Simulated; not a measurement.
# WNH₂+ (septet): inputs that go wrong

1 input is run for WNH₂+ (septet) as typed; the log has to tell whether the result can be used and what must change.

Program: an electronic-structure code, Gaussian basis. Level of theory: the settings change from run to run. These are calculated values, not measurements.

30 further runs of the same task are left out: 8 for a known fault of the program, 9 that didn't finish, 13 set aside as unsound or not needed. Runs told in other sessions of the task aren't counted.

### 1 The geometry

The geometry is a PBE0/def2-TZVP stationary point (not a proven minimum) of the parent state, kept for this charge and spin. No spin-orbit coupling is included. Elements past krypton take def2 core potentials.

4 atoms, charge 1, spin multiplicity 7.

Atoms are counted from 1 here; the program's logs count them from 0.

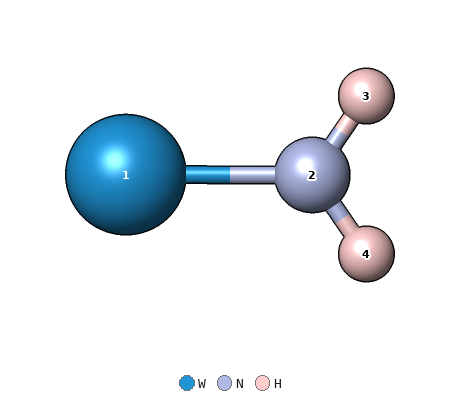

The geometry (tungsten blue, nitrogen light blue, hydrogen pink); atoms are numbered from 1 in the order of the file.

### 2 Attempt 1

The input, in.yaml:

```yaml
crystal:
  periodic: [false, false, false]
  atoms:
    - {symbol: W, position_ang: [0.000000, 0.000000, 0.163075]}
    - {symbol: N, position_ang: [0.000000, 0.000000, -1.799428]}
    - {symbol: H, position_ang: [0.000000, 0.833754, -2.369029]}
    - {symbol: H, position_ang: [0.000000, -0.833754, -2.369029]}
basis:
  gaussian: {orbitals: def2-SVP}
total_charge: 1
correlation: {method: fic_mrcisd_q, electrons: valence, active_space: {window: {electrons: 8, orbitals: 8}}}
magnetization: {spin_polarized: true, initial_magnetization: 6}
```

Started as:

```bash
$ dft run in.yaml --threads 1 --pin off --events-out ev --progress --plain --max-ram 2393MiB
```

What it wrote:

```text
Error: invalid value for `correlation.active_space`: it starts from restricted Hartree–Fock orbitals; set hamiltonian.xc: hf without magnetization.spin_polarized
```

Run time: 0.03 s. Hardware: 1 thread of AMD EPYC 7R43, shared host.

Diagnosis: The run was refused. An active space is asked on unrestricted orbitals. To mend it, drop spin_polarized: true.

### 3 How the runs ended

| attempt | level | ended | cause | time |
| --- | --- | --- | --- | --- |
| 1 | MRCISD+Q(8,8)/def2-SVP | refused | an active space is asked on unrestricted orbitals | 0.03 s |

1 refused.
